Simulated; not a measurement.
**Run report: OsSi, single-point calculation**

System: OsSi (Pm-3m, 2 atoms in the cell).
Method: DFT, lda+u, plane waves, PAW.

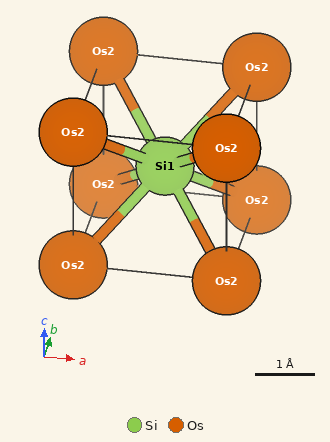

Fig. 1: The structure as given in the input (ball-and-stick view of the cell of the calculation, seen at an oblique angle; atoms are numbered from 1 in the order of the input).

Input:
```yaml
crystal:
  lattice:
    - [2.6691584446, 0.0, 0.0]
    - [0.0, 2.6691584446, 0.0]
    - [0.0, 0.0, 2.6691584446]
  atoms:
    - { symbol: Si, position: [0.5, 0.5, 0.5] }
    - { symbol: Os, position: [0.0, 0.0, 0.0] }
kpoints:
  mp_grid: { grid: [12, 12, 12] }
  band_path:
    path:
      - [0.0, 0.0, 0.0]
      - [0.0, 0.5, 0.0]
      - [0.5, 0.5, 0.0]
      - [0.0, 0.0, 0.0]
      - [0.5, 0.5, 0.5]
      - [0.0, 0.5, 0.0]
      - [0.5, 0.5, 0.5]
      - [0.5, 0.5, 0.0]
    npoints: 6
scf:
  occupations: { method: fermi_dirac, width: 0.05 }
  max_iter: 60
hamiltonian:
  xc: lda+u
  pseudopotentials: { kind: paw }
output:
  forces: true
  stress: true
  eigenvalues: true
  populations: true
```

Launch command:
```bash
dft run input.yaml --threads 1 --pin off --max-ram 2048MiB --backend cpu --events-out ev --progress --plain --runs-dir out
```

Log:
```
Error: YAML parse error: error: line 26 column 7: hamiltonian.xc: unknown variant `lda+u`, expected one of `lda`, `lda-pw`, `pw92`, `pbe`, `pbesol`, `rpbe`, `revpbe`, `blyp`, `pbe0`, `revpbe0`, `b3lyp`, `b3lyp5`, `hse06`, `wpbeh`, `hiss`, `lc_wpbe`, `cam_b3lyp`, `hf`, `r2scan`, `r2scanh`, `r2scan0`, `r2scan50`
  --> <input>:26:7
   |
24 |   max_iter: 60
25 | hamiltonian:
26 |   xc: lda+u
   |       ^ hamiltonian.xc: unknown variant `lda+u`, expected one of `lda`, `lda-pw`, `pw92`, `pbe`, `pbesol`, `rpbe`, `revpbe`, `blyp`, `pbe0`, `revpbe0`, `b3lyp`, `b3lyp5`, `hse06`, `wpbeh`, `hiss`, `lc_wpbe`, `cam_b3lyp`, `hf`, `r2scan`, `r2scanh`, `r2scan0`, `r2scan50`
27 |   pseudopotentials: { kind: paw }
28 | output:
   |
```

What the run reported:

| quantity | value |
| --- | --- |
| outcome | refused by the program |
| space group (tolerance 0.01 Å) | Pm-3m (221) |
| hardware | 1 thread of AMD EPYC (Zen 5), 176 GiB of memory available, shared host |

A setting was made wrong on purpose: an unknown functional (`hamiltonian.xc`). The program refused the input: “YAML parse error: error: line 26 column 7: hamiltonian.xc: unknown variant `lda+u`, expected one of `lda`, `lda-pw`, `pw92`, `pbe`, `pbesol`, `rpbe`, `revpbe`, `blyp`, `pbe0`, `revpbe0`, `b3lyp`, `b3lyp5`, `hse06`, `wpbeh`, `hiss`, `lc_wpbe`, `cam_b3lyp`, `hf`, `r2scan`, `r2scanh`, `r2scan0`, `r2scan50` --> …”

Time and hardware: the run behind this (2 atoms in its input) lasted 0.02 s of wall time on one thread of AMD EPYC 9R45 (Zen 5). The machine was shared, and the program was a development build.
